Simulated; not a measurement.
A series of calculations on C2H8SSi

### Relaxation

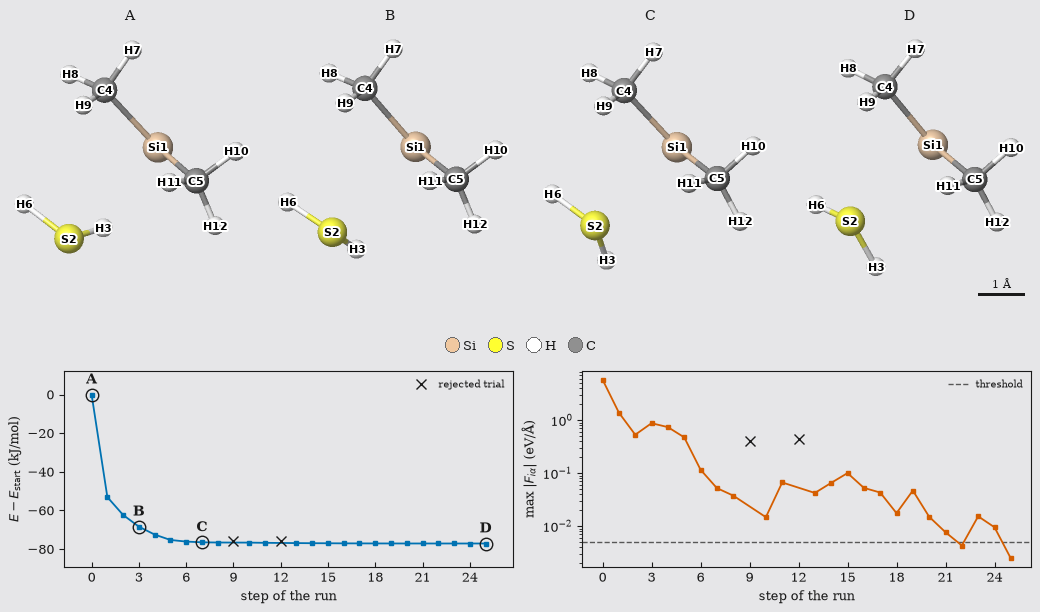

Frames of a relaxation of C$_{2}$H$_{8}$SSi (started from a transition state, displaced along its imaginary mode), marked on the history of the run. The picture is a ball-and-stick view, seen at a tilt.

All numbers below come from RKS PBE0-D4/def2-TZVP. Set-up: force threshold 0.005 eV/Å; at most 200 steps.

Describe the path.

The atom that moves furthest after the best rigid fit is H3 (0.91 Å). Largest moves by element: H 0.91 Å, S 0.39 Å, Si 0.13 Å, C 0.12 Å. Among the contacts that change: Si1–S2 2.829 → 2.510 Å, S2–H3 1.183 → 1.344 Å, C4–H7 1.107 → 1.098 Å, Si1–C4 1.931 → 1.923 Å. Bond angles that change, for instance: H3–S2–H6 95.5° → 92.3°. After 23 accepted moves (25 points after the start) the energy has fallen by 77.1 kJ/mol. Largest force component: 5.8 eV/Å at the start, 0.0025 eV/Å at the end. The line search rejected the trial steps at points 9, 12 of the run, counted from 0. The forces were under the threshold at step 22 (counted from 0), but the run went on from there. From step 0 to 3: H3 moves most (0.57 Å), energy −68.4 kJ/mol. From step 3 to 7: H3 moves most (0.34 Å), energy −8.11 kJ/mol. From step 7 to 25: H atoms move most (0.45 Å), energy −0.62 kJ/mol.

```tsv
step	E − E(0), kJ/mol	largest force component, eV/Å	note
0	0.00	5.8178	
1	-53.07	1.3871	
2	-62.32	0.5317	
3	-68.36	0.8777	
4	-72.45	0.7398	
5	-75.25	0.4745	
6	-76.09	0.1162	
7	-76.47	0.0523	
8	-76.57	0.0377	
9	-75.78	0.4124	rejected
10	-76.62	0.0148	
11	-76.74	0.0668	
12	-76.04	0.4383	rejected
13	-76.87	0.0423	
14	-76.93	0.0656	
15	-76.96	0.1004	
16	-77.01	0.0528	
17	-77.03	0.0431	
18	-77.05	0.0176	
19	-77.07	0.0470	
20	-77.07	0.0150	
21	-77.08	0.0077	
22	-77.08	0.0043	
23	-77.08	0.0153	
24	-77.08	0.0095	
25	-77.08	0.0025
```

Limits of the set-up: the start holds two separate molecules, 2.3 Å apart at their closest, whose relative position is a soft coordinate.

### Relaxation

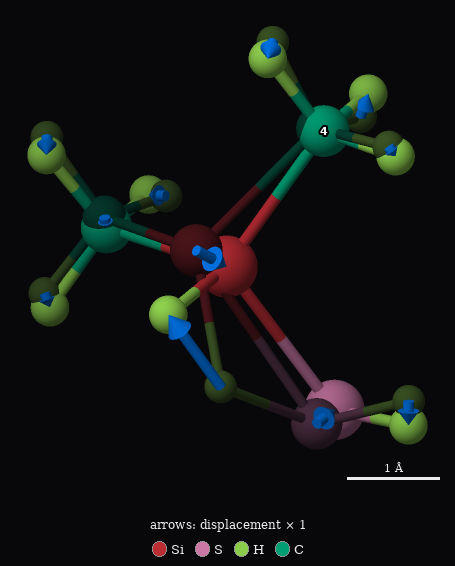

A relaxation of C2H8SSi (started from a transition state, displaced along its imaginary mode). The starting structure is drawn faded, the final one solid; blue arrows show the displacements, at their true length. The two geometries are superimposed by the best rigid fit.

The picture is a ball-and-stick view, seen from a free direction.

All numbers below come from RKS PBE0-D4/def2-TZVP.

The input:
```yaml
crystal:
  periodic: [false, false, false]
  atoms:
    - {symbol: Si, position_ang: [-0.271706, -0.396385, 0.646853]}
    - {symbol: S, position_ang: [1.296998, -1.794401, -0.705282]}
    - {symbol: H, position_ang: [0.397617, -1.783661, 0.783825]}
    - {symbol: C, position_ang: [0.683482, 1.217399, 0.706880]}
    - {symbol: C, position_ang: [-1.548352, -0.185672, -0.706418]}
    - {symbol: H, position_ang: [2.326260, -1.368434, 0.051414]}
    - {symbol: H, position_ang: [0.022764, 1.974101, 1.142814]}
    - {symbol: H, position_ang: [1.583236, 1.164209, 1.322682]}
    - {symbol: H, position_ang: [0.947008, 1.541602, -0.311027]}
    - {symbol: H, position_ang: [-2.334877, 0.478892, -0.345633]}
    - {symbol: H, position_ang: [-1.090836, 0.278414, -1.583784]}
    - {symbol: H, position_ang: [-2.011494, -1.125863, -1.002423]}
basis:
  gaussian: {orbitals: def2-TZVP}
hamiltonian: {xc: pbe0, dispersion: d4}
relax: {f_tol: 0.005, max_steps: 200}
```

Launched with:
```bash
dft run in.yaml --threads 4 --pin off --events-out ev --progress --plain --max-ram 9574MiB
```

Question: Atoms of which element are displaced furthest, and by how much?

Answer: Hydrogen: up to 1.11 Å, against 0.51 Å for silicon.

Question: Describe the change and its energy.

Answer: The energy falls by 62.7 kcal/mol in 13 geometry steps. The largest force component goes from 0.98 to 0.00031 eV/Å. H3 moves most after the best rigid fit: 1.11 Å. By element the largest moves are H 1.11 Å, Si 0.51 Å, S 0.36 Å, C 0.13 Å. Among the contacts that change: S2–H3 1.740 → 2.989 Å, Si1–S2 2.499 → 2.150 Å, Si1–H3 1.546 → 1.490 Å, Si1–C4 1.876 → 1.866 Å. Among the angles between lasting bonds that change: S2–Si1–H3 43.5° → 109.1°, H3–Si1–C4 123.3° → 108.9°, S2–Si1–C4 100.3° → 111.2°. Among other motions, groups turn about Si1–S2 by about 20°.

### Reaction

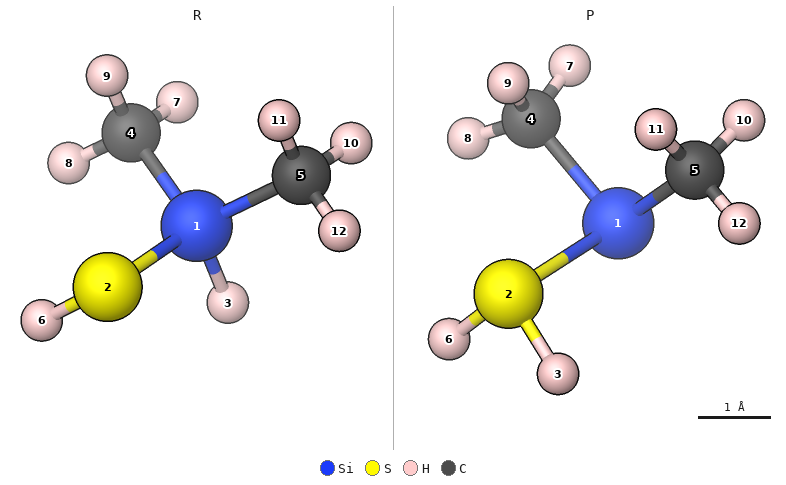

Reactant (R) and product (P) of one elementary step of C2H8SSi. The picture is a ball-and-stick view, seen from a free direction.

Stationary points at PBE0-D4/def2-TZVP, single-point energies with CCSD(T)/CBS, CAM-B3LYP-D4, PBE-D4 (def2-TZVPP where no basis is named). The energies are electronic, without zero-point or thermal terms, and both ends are the minima reached downhill from the saddle, with any fragments still in contact. CCSD(T)/CBS stands for a frozen-core estimate: MP2 correlation extrapolated from def2-TZVPP and def2-QZVPP, CCSD(T) minus MP2 from the smaller set.

> Predict the saddle point between them and the barrier.

From R over the saddle to P, a bond forms: S2–H3 (2.99 → 1.45 → 1.34 Å). A bond breaks: Si1–H3 (1.49 → 1.88 → 3.01 Å). Bonds that stay but change much: Si1–S2 (2.15 → 2.66 → 2.51 Å). The saddle has one imaginary mode, 242i cm⁻¹. With CCSD(T)/CBS the barrier is 3.02 eV from R and 0.33 eV from P, and P lies 2.70 eV above R.

```
       level  barrier from R (eV)  barrier from P (eV)  P less R (eV)
 CCSD(T)/CBS                 3.02                 0.33           2.70
CAM-B3LYP-D4                 3.03                 0.32           2.70
      PBE-D4                 2.61                 0.12           2.49
```

Against CCSD(T)/CBS, CAM-B3LYP-D4 comes closest on the barrier from R (+0.00 eV) and PBE-D4 misses most (−0.41 eV).

The saddle point in the same view, with dashed sticks for the bonds that form or break:

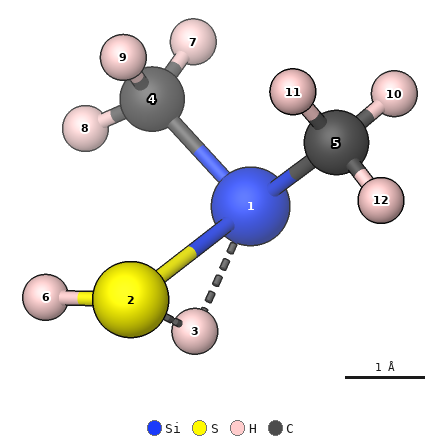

Wall time of the runs with 12 atoms in the input, where recorded: PBE-D4/def2-TZVPP (3 runs), 0.9 s each; CAM-B3LYP-D4/def2-TZVPP (3 runs), 1.3 to 1.4 s each; PBE0-D4/def2-TZVP (2 runs), 17 to 30 s each; PBE0-D4/def2-TZVP vibrational analysis (3 runs), 57 to 60 s each. They ran on 4 threads of AMD EPYC 9R45. Each time covers all that its run computed. The hosts were shared, so the times are rough. The program was a development build.
